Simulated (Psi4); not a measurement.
**ZrO$_{2}$: frequency calculation**

System: ZrO$_{2}$.
Method: TPSS/def2-TZVP, RKS, dispersion D3(BJ), core potentials def2 (Psi4 1.11).

The geometry was optimised with TPSS/def2-TZVP.

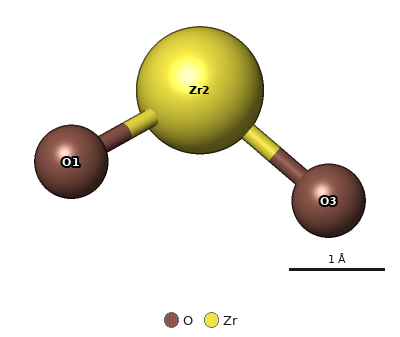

**Figure 1.** The structure (ball-and-stick view, seen at a tilt; atoms are numbered from 1 in the order of the input). Sticks mark near contacts.

### Summary

- outcome: converged
- total energy: −197.642992 hartree
- dispersion energy: −0.001956 hartree
- basis functions: 102
- HOMO: −5.33 eV
- LUMO: −3.41 eV
- dipole moment: 7.67 D
- hardware: 1 thread of AMD EPYC (Zen 3), 24 GiB of memory available, shared host
- wall time: 3.2 min
- peak memory: 0.93 GiB

### Input (run.py)
```python
import numpy as np
from ase.calculators.psi4 import Psi4
from ase import Atoms
from ase.vibrations import Vibrations

a = Atoms(['O', 'Zr', 'O'], positions=[
    [0.631113, 1.264897, 0.474287],
    [0.398691, -0.499965, 0.349555],
    [-0.943644, -0.780854, -0.792946],
])
calc = Psi4(atoms=a, method='tpss-d3(bj)', basis='def2-TZVP', memory='1600MB', num_threads=1, charge=0, multiplicity=1, label='psi4-calc')
a.calc = calc

vib = Vibrations(a, delta=0.01)
vib.run()
vib.summary()
```

Launch command:
```bash
python run.py
```

### Log
```
gradient() will perform analytic gradient computation.

   => Loading Basis Set <=

    Name: DEF2-TZVP
    Role: ORBITAL
    Keyword: BASIS

    !!!  WARNING: ECP capability is in beta. Please check occupations closely.  !!!

   => TPSS-D3(BJ): Empirical Dispersion <=

        s6 =       1.000000
        s8 =       1.943500
        a1 =       0.453500
        a2 =       4.475200

         ---------------------------------------------------------
                                   SCF
                              RKS Reference
                        1 Threads,   1525 MiB Core
         ---------------------------------------------------------

  ==> Geometry <==

    Molecular point group: c1
    Full point group: C1

    Geometry (in Angstrom), charge = 0, multiplicity = 1:

       Center              X                  Y                   Z               Mass
    ------------   -----------------  -----------------  -----------------  -----------------
         O            0.378064008021     1.570136100251     0.256970743740    15.994914619570
         ZR           0.145642008021    -0.194725899749     0.132238743740    89.904697700000
         O           -1.196692991979    -0.475614899749    -1.000262256260    15.994914619570

  Running in c1 symmetry.

  Rotational constants: A =      0.64228  B =      0.25563  C =      0.18286 [cm^-1]
  Rotational constants: A =  19255.14847  B =   7663.72654  C =   5481.88556 [MHz]
  Nuclear repulsion =   68.825526860139007

  Charge       = 0
  Multiplicity = 1
  Electrons    = 28
  Nalpha       = 14
  Nbeta        = 14

  ==> Algorithm <==

  SCF Algorithm Type is DF.
  DIIS enabled.
  MOM disabled.
  Fractional occupation disabled.
  Guess Type is SAD.
  Energy threshold   = 1.00e-08
  Density threshold  = 1.00e-08
  Integral threshold = 1.00e-12

  ==> Primary Basis <==

  Basis Set: DEF2-TZVP
    Blend: DEF2-TZVP
    Number of shells: 36
    Number of basis functions: 102
    Number of Cartesian functions: 118
    Spherical Harmonics?: true
    Max angular momentum: 3

  Core potential: DEF2-TZVP
    Number of shells: 4
    Number of ECP primitives: 14
    Number of ECP core electrons: 28
    Max angular momentum: 3

  ==> DFT Potential <==

   => LibXC <=

    Version 7.1.2

   => Composite Functional: TPSS-D3BJ2B <=

    TPSS Meta-GGA XC Functional

    Deriv               =              1
    GGA                 =           TRUE
    Meta                =           TRUE

    Exchange Hybrid     =          FALSE
    MP2 Hybrid          =          FALSE

   => Exchange Functionals <=

    1.0000   XC_MGGA_X_TPSS

   => Correlation Functionals <=

    1.0000   XC_MGGA_C_TPSS

   => LibXC Density Thresholds  <==

    XC_MGGA_C_TPSS:  1.00E-15
    XC_MGGA_X_TPSS:  1.00E-15

   => Molecular Quadrature <=

    Radial Scheme          =       TREUTLER
    Pruning Scheme         =           NONE
    Nuclear Scheme         =       TREUTLER

    Blocking Scheme        =         OCTREE
    BS radius alpha        =              1
    Pruning alpha          =              1
    Radial Points          =             75
    Spherical Points       =            302
    Total Points           =          65976
    Total Blocks           =            573
    Max Points             =            254
    Max Functions          =            100
    Weights Tolerance      =       1.00E-15

   => Loading Basis Set <=

    Name: (DEF2-TZVP AUX)
    Role: JKFIT
    Keyword: DF_BASIS_SCF

  ==> Integral Setup <==

  DFHelper Memory: AOs need 0.036 GiB; user supplied 0.735 GiB.
  SCF_SUBTYPE=INCORE selected. In-core MEM_DF algorithm will be used.
  Using in-core AOs.

  ==> MemDFJK: Density-Fitted J/K Matrices <==

    J tasked:                   Yes
    K tasked:                    No
    wK tasked:                   No
    Memory [MiB]:               752
    Algorithm:                 Core
    Schwarz Cutoff:           1E-12
    Mask sparsity (%):       1.5379
    Fitting Condition:        1E-10

   => Auxiliary Basis Set <=

  Basis Set: (DEF2-TZVP AUX)
    Blend: DEF2-UNIVERSAL-JKFIT
    Number of shells: 99
    Number of basis functions: 409
    Number of Cartesian functions: 570
    Spherical Harmonics?: true
    Max angular momentum: 6

  Cached 100.0% of DFT collocation blocks in 0.383 [GiB].

  Minimum eigenvalue in the overlap matrix is 3.8644694815E-03.
  Reciprocal condition number of the overlap matrix is 8.3971019443E-04.
    Using symmetric orthogonalization.

  ==> Pre-Iterations <==

  SCF Guess: Superposition of Atomic Densities via on-the-fly atomic UHF (no occupation information).

   -------------------------
    Irrep   Nso     Nmo
   -------------------------
     A        102     102
   -------------------------
    Total     102     102
   -------------------------

  ==> Iterations <==

                           Total Energy        Delta E     RMS |[F,P]|

   @DF-RKS iter SAD:  -196.98382027088573   -1.96984e+02   0.00000e+00
   @DF-RKS iter   1:  -196.74167016327925    2.42150e-01   1.48425e-02 ADIIS/DIIS
   @DF-RKS iter   2:  -180.55097442779183    1.61907e+01   4.52990e-02 ADIIS/DIIS
   @DF-RKS iter   3:  -197.42014226334550   -1.68692e+01   7.91585e-03 ADIIS/DIIS
   @DF-RKS iter   4:  -197.57667435109161   -1.56532e-01   3.70563e-03 ADIIS/DIIS
   @DF-RKS iter   5:  -197.62561856601471   -4.89442e-02   2.00295e-03 ADIIS/DIIS
   @DF-RKS iter   6:  -197.62199348374921    3.62508e-03   2.21783e-03 ADIIS/DIIS
   @DF-RKS iter   7:  -197.64235320854237   -2.03597e-02   3.80802e-04 ADIIS/DIIS
   @DF-RKS iter   8:  -197.64291021896443   -5.57010e-04   9.58491e-05 DIIS
   @DF-RKS iter   9:  -197.64295319409104   -4.29751e-05   2.64769e-05 DIIS
   @DF-RKS iter  10:  -197.64295622315217   -3.02906e-06   2.10419e-06 DIIS
   @DF-RKS iter  11:  -197.64295624071403   -1.75619e-08   3.27536e-07 DIIS
   @DF-RKS iter  12:  -197.64295624114308   -4.29054e-10   3.24228e-08 DIIS
   @DF-RKS iter  13:  -197.64295624114692   -3.83693e-12   4.50722e-09 DIIS
  Energy and wave function converged.

  ==> Post-Iterations <==

   Electrons on quadrature grid:
      Ntotal   =   28.0000215941 ; deviation = 2.159e-05

    Orbital Energies [Eh]
    ---------------------

    Doubly Occupied:

       1A    -18.820844     2A    -18.820000     3A     -2.006556
       4A     -1.190762     5A     -1.187084     6A     -1.181274
       7A     -0.758590     8A     -0.746087     9A     -0.269887
      10A     -0.260533    11A     -0.257332    12A     -0.242795
      13A     -0.227480    14A     -0.195801

    Virtual:

      15A     -0.124962    16A     -0.079480    17A     -0.071988
      18A     -0.010955    19A     -0.006750    20A      0.012772
      21A      0.036694    22A      0.045076    23A      0.060671
      24A      0.100685    25A      0.130122    26A      0.142361
      27A      0.145111    28A      0.151992    29A      0.165789
      30A      0.180645    31A      0.233979    32A      0.255515
      33A      0.515398    34A      0.533994    35A      0.566778
      36A      0.571128    37A      0.576606    38A      0.627418
      39A      0.769415    40A      0.772682    41A      0.784149
      42A      0.786063    43A      0.796602    44A      0.800888
      45A      0.808921    46A      0.829008    47A      0.888791
      48A      0.900116    49A      0.912819    50A      0.929223
      51A      0.932201    52A      0.933399    53A      0.975082
      54A      1.028697    55A      1.463965    56A      1.498348
      57A      1.521116    58A      1.560527    59A      1.576225
      60A      1.610489    61A      1.895759    62A      1.923112
      63A      1.952118    64A      1.970873    65A      2.159820
      66A      2.181283    67A      2.665024    68A      2.674075
      69A      2.687306    70A      2.739218    71A      2.954990
      72A      2.985595    73A      3.362848    74A      3.427448
      75A      5.165008    76A      5.170191    77A      5.178747
      78A      5.185973    79A      5.187935    80A      5.188137
      81A      5.189517    82A      5.207686    83A      5.215047
      84A      5.227481    85A      5.235736    86A      5.240852
      87A      5.303442    88A      5.306512    89A      6.219934
      90A      6.240524    91A      6.249447    92A      6.263998
      93A      6.456052    94A      6.474707    95A      6.477874
      96A      6.544282    97A      6.697337    98A      6.746447
      99A     20.342249   100A     43.339756   101A     43.361549
     102A     72.563279

    Final Occupation by Irrep:
              A
    DOCC [    14 ]
    NA   [    14 ]
    NB   [    14 ]

  @DF-RKS Final Energy:  -197.64295624114692

   => Energetics <=

    Nuclear Repulsion Energy =             68.8255268601390071
    One-Electron Energy =                -424.7391656331707281
    Two-Electron Energy =                 181.4590135565298397
    DFT Exchange-Correlation Energy =     -23.1863739366485895
    Empirical Dispersion Energy =          -0.0019570879964711
    VV10 Nonlocal Energy =                  0.0000000000000000
    Total Energy =                       -197.6429562411469192

Computation Completed

Properties will be evaluated at   0.000000,   0.000000,   0.000000 [a0]

Properties computed using the SCF density matrix

 Multipole Moments:

 ------------------------------------------------------------------------------------
     Multipole            Electronic (a.u.)      Nuclear  (a.u.)        Total (a.u.)
 ------------------------------------------------------------------------------------

 L = 1.  Multiply by 2.5417464519 to convert [e a0] to [Debye]
 Dipole X            :         10.6541165           -9.0731945            1.5809219
 Dipole Y            :        -14.2564612           12.1310190           -2.1254422
 Dipole Z            :          9.6741179           -8.2381990            1.4359189
 Magnitude           :                                                    3.0130851

 ------------------------------------------------------------------------------------

	total time  =          8 seconds =       0.13 minutes

         ------------------------------------------------------------
                                   SCF GRAD
         ------------------------------------------------------------

  ==> Geometry <==

    Molecular point group: c1
    Full point group: C1

    Geometry (in Angstrom), charge = 0, multiplicity = 1:

       Center              X                  Y                   Z               Mass
    ------------   -----------------  -----------------  -----------------  -----------------
         O            0.378064008021     1.570136100251     0.256970743740    15.994914619570
         ZR           0.145642008021    -0.194725899749     0.132238743740    89.904697700000
         O           -1.196692991979    -0.475614899749    -1.000262256260    15.994914619570

  Nuclear repulsion =   68.825526860139007

  ==> Basis Set <==

  Basis Set: DEF2-TZVP
    Blend: DEF2-TZVP
    Number of shells: 36
    Number of basis functions: 102
    Number of Cartesian functions: 118
    Spherical Harmonics?: true
    Max angular momentum: 3

  Core potential: DEF2-TZVP
    Number of shells: 4
    Number of ECP primitives: 14
    Number of ECP core electrons: 28
    Max angular momentum: 3

  ==> DFJKGrad: Density-Fitted SCF Gradients <==

    Gradient:                    1
    J tasked:                  Yes
    K tasked:                   No
    wK tasked:                  No
    Integrals threads:           1
    Memory [MiB]:             1144
    Schwarz Cutoff:          1E-12
    Fitting Condition:       1E-10

   => Auxiliary Basis Set <=

  Basis Set: (DEF2-TZVP AUX)
    Blend: DEF2-UNIVERSAL-JKFIT
    Number of shells: 99
    Number of basis functions: 409
    Number of Cartesian functions: 570
    Spherical Harmonics?: true
    Max angular momentum: 6

  ==> DFT Potential <==

   => LibXC <=

    Version 7.1.2

   => Composite Functional: TPSS-D3BJ2B <=

    TPSS Meta-GGA XC Functional

    Deriv               =              1
    GGA                 =           TRUE
    Meta                =           TRUE

    Exchange Hybrid     =          FALSE
    MP2 Hybrid          =          FALSE

   => Exchange Functionals <=

    1.0000   XC_MGGA_X_TPSS

   => Correlation Functionals <=

    1.0000   XC_MGGA_C_TPSS

   => LibXC Density Thresholds  <==

    XC_MGGA_C_TPSS:  1.00E-15
    XC_MGGA_X_TPSS:  1.00E-15

   => Molecular Quadrature <=

    Radial Scheme          =       TREUTLER
    Pruning Scheme         =           NONE
    Nuclear Scheme         =       TREUTLER

    Blocking Scheme        =         OCTREE
    BS radius alpha        =              1
    Pruning alpha          =              1
    Radial Points          =             75
    Spherical Points       =            302
    Total Points           =          65976
    Total Blocks           =            573
    Max Points             =            254
    Max Functions          =            100
    Weights Tolerance      =       1.00E-15

  -Total Gradient:
     Atom            X                  Y                   Z
    ------   -----------------  -----------------  -----------------
       1       -0.000027697670    -0.000896855180     0.000013680966
       2       -0.003951197878     0.000570595716    -0.003391647997
       3        0.003761634036     0.000708941455     0.003176866342

	total time  =          2 seconds =       0.03 minutes
```

### Standard output
```
---------------------
  #    meV     cm^-1
---------------------
  0    1.9i     15.1i
  1    1.5i     12.2i
  2    1.3i     10.2i
  3    0.1       1.1
  4    0.4       3.1
  5    0.6       4.8
  6   38.1     307.3
  7  106.0     854.9
  8  113.4     914.4
---------------------
Zero-point energy: 0.129 eV
```

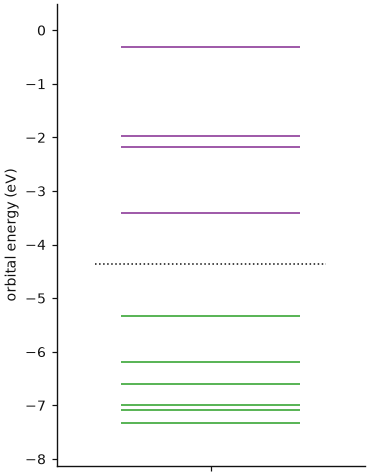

**Figure 2.** Orbital energies near the frontier; the dotted line parts filled from empty levels, and levels within 0.02 eV of each other stand side by side. Highest filled −5.33 eV, lowest empty −3.41 eV, 1.92 eV apart.
